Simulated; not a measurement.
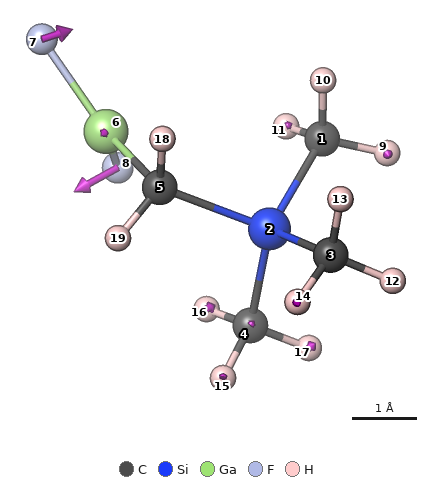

This is a relaxation of C4H11F2GaSi. The starting structure is drawn; purple arrows show the displacements, at their true length. The two geometries are superimposed by the best rigid fit.

The picture is a ball-and-stick view, seen from a free direction.

The start comes from GFN2-xTB.

All numbers below come from RKS PBE0-D4/def2-TZVP. Settings: force threshold 0.005 eV/Å; at most 150 steps.

### Which element moves most?

Fluorine: up to 0.84 Å, against 0.18 Å for hydrogen.

### Describe the change and its energy.

The largest move after the best rigid fit is that of F8, 0.84 Å. Largest moves by element: F 0.84 Å, H 0.18 Å, Ga 0.12 Å, C 0.10 Å, Si 0.06 Å. Some distances before and after: C5–Ga6 2.020 → 1.927 Å, Si2–C3 1.907 → 1.871 Å, Si2–C5 1.924 → 1.889 Å, Si2–C4 1.903 → 1.869 Å. Among the angles between lasting bonds that change: Si2–C5–Ga6 107.3° → 111.0°, Si2–C1–H11 109.4° → 112.0°, Si2–C5–H19 112.3° → 109.7°. Among other motions, groups turn about C5–Ga6 by about 30°. After 19 accepted moves (25 points after the start) the energy has fallen by 0.149 eV. Largest force component: 1 eV/Å at the start, 0.0027 eV/Å at the end. The line search rejected the trial steps at points 3, 5, 13, 15, 21, 23 of the run, counted from 0. The run took about 110 s of wall time on a shared GPU.

Hardware used: one NVIDIA H100 GPU, with 4 threads of AMD EPYC 7R13. The host and GPU were shared with other jobs. The program was a development build.
